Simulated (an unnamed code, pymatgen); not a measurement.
# Indexing a powder pattern

A single-phase powder gives the lines below with Mo Kα (mean) X-rays, λ = 0.71073 Å. Its formula is BaCr2H2. Its calculated density is 5.28 g/cm³.

Simulated with pymatgen: kinematic powder X-ray diffraction, neutral independent atoms without anomalous dispersion, Lorentz-polarisation factor of an unpolarised beam without monochromator; no thermal factor. In this Laue class inequivalent planes fall at the same angle; a line is named by one strong member, which may differ between radiations. Listed are lines of intensity 0.1 or more between 1° and 30°.

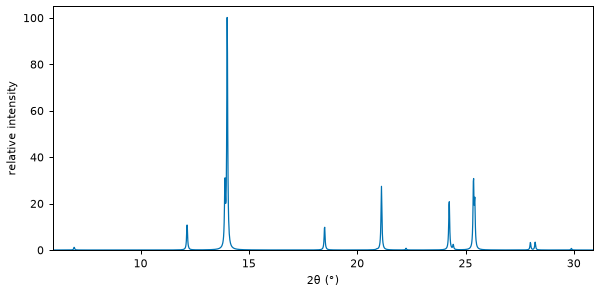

```csv
2θ (°),d (Å),I
6.934,5.8763,1.2
12.147,3.3587,11.5
13.894,2.9381,26.7
14.000,2.9160,100.0
18.495,2.2114,10.3
20.905,1.9588,0.2
21.120,1.9391,27.4
22.254,1.8414,0.7
24.247,1.6920,21.7
24.434,1.6793,2.0
25.368,1.6184,29.4
25.428,1.6147,18.9
27.997,1.4691,3.2
28.215,1.4580,3.3
29.888,1.3781,0.7
```

Q: What are the crystal system, the lattice parameters and the possible space groups?

The lines index on hexagonal axes, where 1/d² = 4(h² + hk + k²)/(3a²) + l²/c². Least squares over the listed lines gives 4/(3a²) = 0.088650 and 1/c² = 0.028959 Å⁻².

```
2θ (°)  1/d² obs  hkl  1/d² calc
 6.934   0.02896  001    0.02896
12.147   0.08865  100    0.08865
13.894   0.11584  002    0.11584
14.000   0.11761  101    0.11761
18.495   0.20449  102    0.20449
20.905   0.26063  003    0.26063
21.120   0.26596  110    0.26595
22.254   0.29491  111    0.29491
24.247   0.34928  013    0.34928
24.434   0.35460  200    0.35460
25.368   0.38178  112    0.38179
25.428   0.38356  201    0.38356
27.997   0.46335  004    0.46335
28.215   0.47045  022    0.47044
29.888   0.52659  113    0.52659
```

Cell: a = 3.8782 Å, c = 5.8763 Å; volume 76.5 Å³.

In the true structure no condition holds for general hkl: the lattice is primitive. The space group sets no further condition on zones or rows. Absences alone leave P3, P-3, P312, P321, P3m1, P31m, P-31m, P-3m1, P6, P-6, P6/m, P622, P6mm, P-6m2, P-62m and P6/mmm; intensities must choose among them.

Z = ρV/(1.6605 M) = 5.28 × 76.5/(1.6605 × 243.34) = 1.00, so Z = 1.

The pattern was computed from this structure, BaCr2H2, P-3m1 (no. 164):

| site | atom | x | y | z |
| --- | --- | --- | --- | --- |
| 1a | Ba | 0 | 0 | 0 |
| 2d | Cr | 2/3 | 1/3 | 0.5249 |
| 2d | H | 2/3 | 1/3 | 0.8032 |

The structure is made up (other elements in a known structure type) and was relaxed with DFT (PBE) in that symmetry; it need not be stable.

Run times and hardware (BaCr2H2), all on 4 threads of Arm Neoverse V2, shared host:

| program | run | level | atoms | k-mesh | cutoff | wall time |
| --- | --- | --- | --- | --- | --- | --- |
| pymatgen | X-ray powder pattern | – | – | – | – | 1.4 s |
| unnamed code | cell relaxation | PBE, spin-polarised | 5 | 7×7×6 | 420 eV | 44 s |

[Logs are printed without paths, hosts, clocks, repeated set-up lines and the standing remarks that a program may print on its own settings, such as how far it seeks lower states.]

[A formula made up here can match a known compound.]
